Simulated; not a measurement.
# SiC/AlN/NbN: a contact from a semiconductor to a metal, part 6 of 6

Aim: where the metal's Fermi level sits in the semiconductor's gap in SiC/AlN/NbN, and what the stack passes. The semiconductor is SiC zinc blende(111), undoped, with its far face capped by hydrogen, and the metal is NbN rock salt(111), with AlN wurtzite(0001) between them (whole bilayers). After relaxation the nearest pair at the metal is N–Al at 1.86 Å, along the normal. The common net has a side of 3.097 Å, which strains the semiconductor by +0.0 %, the layer between by -1.1 % and the metal by -0.9 %, against typed lattice constants near PBE's. The first steps treat the bulk crystals alone.

PBE DFT, plane waves, PAW files (the session's first sound run).

So far, transmission at the Fermi level (a spin, zone mean): step 5 (T(E) from the semiconductor into the metal, atomic planes …) 1.6e-4; step 6 (37 atoms, atomic planes in the barrier 8, gap between the …) 1.4e-5. Also channels of the lower lead: step 5 0.0278.

### 9. The same cell, other settings

This step: PBE DFT, plane waves, PAW files; ballistic transmission by layer matching between semi-infinite leads; changed: scf.algorithm = "direct_min", scf.lower_state_search = "light".

System of this step: SiC/AlN/NbN. The cell holds 33 atoms: 7 C, 7 Si, 9 N, 2 Al, 7 Nb and 1 H. Its edges and angles: a = 3.097 Å, b = 3.097 Å, c = 54.413 Å, α = 90.0°, β = 90.0°, γ = 120.0°. Regions: left electrode, 14 atoms (7 C and 7 Si); barrier, 4 atoms (2 N and 2 Al); right electrode, 14 atoms (7 N and 7 Nb). Vacuum lies along c.

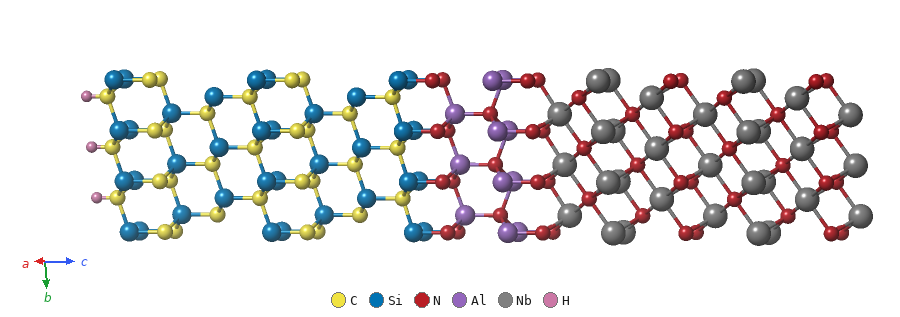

The cell of this step (carbon yellow, silicon blue, nitrogen red, aluminium purple, niobium grey, hydrogen pink). 1×3×1 cells are drawn. Some periodic images of atoms are drawn too.

This run repeats an earlier one, its twin (the mis run, 4 atomic planes between the electrodes), with two settings changed (scf.algorithm, scf.lower_state_search; files written aside). It is meant to test whether the numerical route changes the result or only the time and how the run responds. Where the input is shown as a difference, that is against the step before, not the twin.

Contents of input.yaml:

```yaml
crystal:
  lattice:
    - [3.097, 0.0, 0.0]
    - [-1.5485, 2.6820806755, 0.0]
    - [0.0, 0.0, 54.4134106851]
  atoms:
    - { symbol: C, position: [0.66666667, 0.33333333, 0.1488603618] }
    - { symbol: Si, position: [0.0, 0.0, 0.1604771549] }
    - { symbol: C, position: [0.0, 0.0, 0.1953318547] }
    - { symbol: Si, position: [0.33333333, 0.66666667, 0.2069486478] }
    - { symbol: C, position: [0.33333333, 0.66666667, 0.2418033477] }
    - { symbol: Si, position: [0.66666667, 0.33333333, 0.2534201408] }
    - { symbol: C, position: [0.66666667, 0.33333333, 0.2882748406] }
    - { symbol: Si, position: [0.0, 0.0, 0.2998916337] }
    - { symbol: C, position: [0.0, 0.0, 0.3347463336] }
    - { symbol: Si, position: [0.33333333, 0.66666667, 0.3463631267] }
    - { symbol: C, position: [0.33333333, 0.66666667, 0.3812178265] }
    - { symbol: Si, position: [0.66666667, 0.33333333, 0.3928346196] }
    - { symbol: C, position: [0.66666667, 0.33333333, 0.4280185555] }
    - { symbol: Si, position: [0.0, 0.0, 0.4386737863] }
    - { symbol: "N", position: [0.0, 0.0, 0.4721025859] }
    - { symbol: Al, position: [0.33333333, 0.66666667, 0.4843251027] }
    - { symbol: "N", position: [0.33333333, 0.66666667, 0.5187713365] }
    - { symbol: Al, position: [0.0, 0.0, 0.5309663412] }
    - { symbol: "N", position: [0.0, 0.0, 0.5652192518] }
    - { symbol: Nb, position: [0.33333333, 0.66666667, 0.5865879232] }
    - { symbol: "N", position: [0.66666667, 0.33333333, 0.6105215839] }
    - { symbol: Nb, position: [0.0, 0.0, 0.6342337348] }
    - { symbol: "N", position: [0.33333333, 0.66666667, 0.6579458856] }
    - { symbol: Nb, position: [0.66666667, 0.33333333, 0.6816580364] }
    - { symbol: "N", position: [0.0, 0.0, 0.7053701872] }
    - { symbol: Nb, position: [0.33333333, 0.66666667, 0.729082338] }
    - { symbol: "N", position: [0.66666667, 0.33333333, 0.7527944888] }
    - { symbol: Nb, position: [0.0, 0.0, 0.7765066396] }
    - { symbol: "N", position: [0.33333333, 0.66666667, 0.8002187905] }
    - { symbol: Nb, position: [0.66666667, 0.33333333, 0.8239309413] }
    - { symbol: "N", position: [0.0, 0.0, 0.8476430921] }
    - { symbol: Nb, position: [0.33333333, 0.66666667, 0.8713552429] }
    - { symbol: H, position: [0.66666667, 0.33333333, 0.1286447571] }
kpoints:
  mp_grid: { grid: [12, 12, 1] }
scf:
  occupations: { method: fermi_dirac, width: 0.1 }
  max_iter: 150
  algorithm: direct_min
  lower_state_search: light
hamiltonian:
  xc: pbe
efield:
  axis: 3
  dipole_correction: true
output:
  transmission:
    kmesh: [18, 18]
    e_range: [-2.5, 2.5]
    de: 0.05
    leads: [[5, 7], [25, 27]]
  dos: { projected: true, e_range: [-6, 5], de: 0.05 }
  write_potential: true
  write_density: true
  volumetric_format: npy
```

Run with:

```sh
$ dft run input.yaml --threads 4 --pin off --max-ram 16384MiB --backend cpu --events-out ev --progress --plain --runs-dir out
```

Numbers of over 12 decimals in the logs are rounded to 6 here.

The program printed:

```text
[...]
Crystal: 33 atoms, lattice volume = 451.980 Å³
Basis set: ecut = 420 eV, 8809 PW (Γ)
Bands: 133, of which v1, the nominal top of the filled ones, is band 100 counted from 1 (99 counted from 0)
Symmetry: 6 space group operations
[...]
k-points: 19 of 144 (time reversal used)
[...]
SCF iter   1: F=—  HF=-42640.753553 eV  |F-HF|=—  |Δ(HF+E_count)|=         —  Δρ=7.25e-3  dr2=1.39e1  ethr=1.77e-3  p=-0.089 e·Å  D=-3.58e-2 V/Å  ΔV_dip=1.95 eV  dr2_dipole=7.44e0  V_vac-E_F(+/−)=4.98/3.06 eV  ⟨swp⟩=15.3  Hψ=12477  notcnv=0
[...]
SCF iter  15: F=-42640.435251 eV  HF=-42640.435251 eV  |F-HF|=1.75e-10  |Δ(HF+E_count)|=  1.82e-10  Δρ=6.72e-9  dr2=2.58e-12  ethr=2.49e-12 (applied; sched 1.00e-12)  p=-0.096 e·Å  D=-3.84e-2 V/Å  ΔV_dip=2.09 eV  dr2_dipole=2.74e-15  V_vac-E_F(+/−)=4.82/2.74 eV  ⟨swp⟩=2.0  Hψ=4511  notcnv=0
[...]
SCF 1 converged in 15 iterations: F = -42640.435251 eV  dr2 = 2.58e-12
[...]
transmission: 183 of 1813 steps passed
transmission: 363 of 1813 steps passed
[...]
transmission: 1813 of 1813 steps passed
[...]
SCF converged after 15 iterations
Stability not checked: this state was not tested for a lower state beside it, because a direct minimisation reached the state, and no test of it is asked (direct_minimisation; see scf.lower_state_search)
Free energy (F): -42640.435251 eV
[...]
Internal energy: -42640.166298 eV  (E = F + TS)
E sigma→0 (E₀):  -42640.300774 eV
Entropy (-TS):   -0.268952 eV (-8.150 meV/atom)
Fermi energy:    10.360500 eV
Dipole field:    D = -0.038432 V/Å  (p = -0.095996 e·Å, saw-weighted, corrected)
Work function:   Φ+ = 4.8150 eV (in doubt: plateau slope 9.0e-2 eV/Å)   Φ− = 2.7370 eV
[...]
--- Band table (eV; the first three rows and the last of 19) ---
  k-point 0: bands = [... 96 lower, 9.0650, 9.0650, 9.4777, 9.6037, 9.6037, 9.6158, 10.0711, 10.2330, ... 29 higher]
  k-point 1: bands = [... 96 lower, 9.1936, 9.2872, 9.4096, 9.6654, 9.8047, 9.8119, 10.1096, 10.2947, ... 29 higher]
  k-point 2: bands = [... 96 lower, 9.3196, 9.5373, 9.6980, 9.7585, 10.0920, 10.2559, 10.3168, 10.6386, ... 29 higher]
  k-point 18: bands = [... 96 lower, 10.0046, 10.1897, 10.3511, 10.6261, 10.9724, 11.0280, 11.0467, 11.4606, ... 29 higher]
--- Transmission ---
  basis      : 73 plane waves across, 49 finite elements along
  points     : 37, standing for a mesh of 18 x 18
[...]
channels       : 2.777778e-2 a spin
[...]
slowest decay  : 0.0661 /Å at (0.4444, 0.0556)
[...]
channels       : 1.691358e0 a spin
[...]
slowest decay  : 0.0096 /Å at (0.2778, 0.1667)
  junction   : crystal 0 to crystal 1, 16.95 to 39.54 Å
    transmission   : 1.635516e-4 a spin
[...]
```

Wall time 17 min (4 threads of Arm Neoverse V1, shared host); peak memory 3.4 GiB; 67 min of CPU time.

This step gave:

- free energy: -42640.4353 eV
- Fermi energy: 10.36 eV
- transmission at the Fermi level (a spin, zone mean): 1.64e-4
- potential step in the lower lead: 126.7 meV
- potential step in the upper lead: 77 meV

One spin. The transmission, zone mean by energy, zero at the Fermi level:

| energy (eV) | transmission, zone mean |
| --- | --- |
| -2.5000 | 6.9e-4 |
| -2.2500 | 3.2e-4 |
| -2.0000 | 2.1e-4 |
| -1.7500 | 1.9e-4 |
| -1.5000 | 0 |
| -1.2500 | 0 |
| -1.0000 | 0 |
| -0.7500 | 0 |
| -0.5000 | 0 |
| -0.2500 | 0 |
| 0.0000 | 1.6e-4 |
| 0.2500 | 5.1e-4 |
| 0.5000 | 0.00107 |
| 0.7500 | 0.00116 |
| 1.0000 | 0.00237 |
| 1.2500 | 0.00470 |
| 1.5000 | 0.0128 |
| 1.7500 | 0.0222 |
| 2.0000 | 0.0402 |
| 2.2500 | 0.0882 |
| 2.4000 | 0.139 |
| 2.5000 | 0.137 |

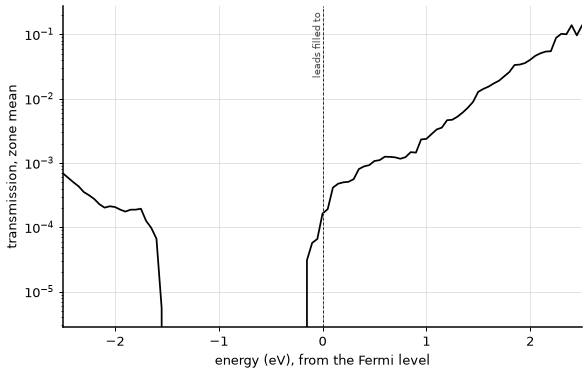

Transmission, zone mean, plotted against energy.

One spin. Table of open channels, zone mean by energy, zero at the Fermi level:

| energy (eV) | lower lead | upper lead |
| --- | --- | --- |
| -2.5000 | 0.972 | 0.694 |
| -2.2500 | 0.620 | 0.824 |
| -2.0000 | 0.435 | 0.975 |
| -1.7500 | 0.213 | 1.09 |
| -1.5000 | 0 | 1.17 |
| -1.2500 | 0 | 1.35 |
| -1.0000 | 0 | 1.46 |
| -0.7500 | 0 | 1.46 |
| -0.5000 | 0 | 1.63 |
| -0.2500 | 0 | 1.83 |
| 0.0000 | 0.0278 | 1.69 |
| 0.2500 | 0.0648 | 1.84 |
| 0.5000 | 0.139 | 1.91 |
| 0.7500 | 0.176 | 2.15 |
| 1.0000 | 0.306 | 2.30 |
| 1.2500 | 0.343 | 2.38 |
| 1.5000 | 0.472 | 2.56 |
| 1.7500 | 0.528 | 2.12 |
| 2.0000 | 0.602 | 2.12 |
| 2.2500 | 0.713 | 1.66 |
| 2.5000 | 0.898 | 1.52 |

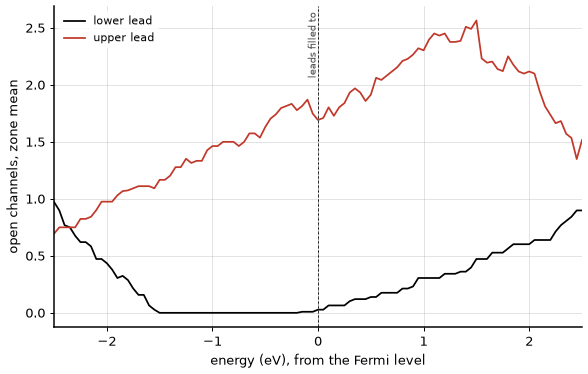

Open channels, zone mean, plotted against energy.

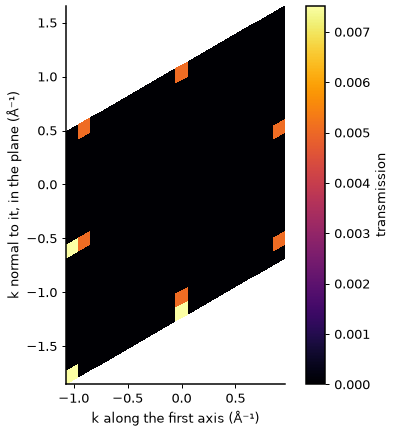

Transmission over k1 and k2. At 0.0000 eV from the Fermi level.

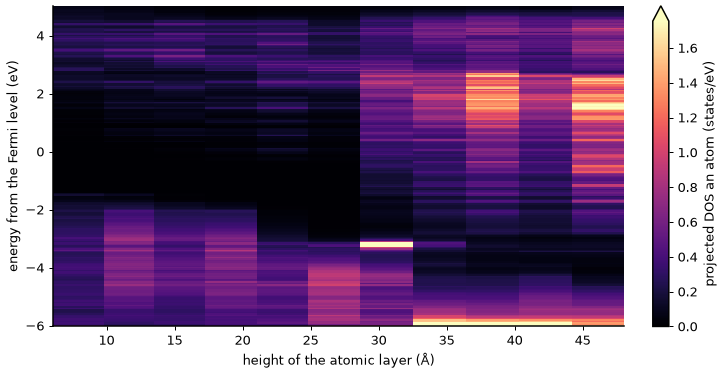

Projected DOS an atom over height of the atomic layer and energy from the Fermi level. Layers: H C Si C Si C Si C Si C Si C Si C Si N Al N Al N Nb N Nb N Nb N Nb N Nb N Nb N Nb; projections on atoms miss part of the total, and the computed bands can run out at the top of the range; a column is the mean of 3 neighbouring layers, the last of those left over.

The mean transmission between -2.50 and +2.50 eV is 0.0120 against 0.0120 in the twin: no change within 1 %, at 3.8 times the CPU time. At one or more of this run's solves the program warned of density in the dipole ramp over its bound, where dipole, forces and levels can be off.

### 10. Outcome

```json
{
 "valence edge of the semiconductor lead against the Fermi level, 4 planes": "-1.55 eV",
 "conduction edge of the semiconductor lead against the Fermi level, 4 planes": "-0.15 eV",
 "valence edge of the semiconductor lead against the Fermi level, 8 planes": "-1.55 eV",
 "conduction edge of the semiconductor lead against the Fermi level, 8 planes": "-0.15 eV",
 "valence edge of the semiconductor lead against the Fermi level, 12 planes": "-1.55 eV",
 "conduction edge of the semiconductor lead against the Fermi level, 12 planes": "-0.15 eV"
}
```

What this shows: The metal's Fermi level lies inside the conduction band of the semiconductor (edges at -1.55 and -0.15 eV), so no Schottky barrier is left for electrons in the semiconductor, and the layer between limits the current. The edges are read from the typed mesh and energy grid, to 0.05 eV at best; the semiconductor's potential still steps by 127 meV a period, so they depend on where the lead is cut. Adding 8 atomic planes to the layer under the metal moves the conduction edge by +0.00 eV, about one grid step or less. The semiconductor is undoped and only a few nanometres thick, with its far face capped by hydrogen. A semilocal functional narrows gaps, and the two barriers add up to the gap, so their sum is too small. No spin-orbit coupling, phonons, disorder or image charges enter; the interfaces are ordered, one cell wide and lattice-matched by strain. Semilocal gaps are too small, which can bring a band edge of the barrier nearer to the Fermi level than it is.

[Logs are printed without paths, hosts, clocks, repeated set-up lines and the standing remarks that a program may print on its own settings, such as how far it seeks lower states.]

[Hosts, paths, dates, database ids (printed as entryN), source tags and the programs' standing remarks are cut or masked in the printed files.]
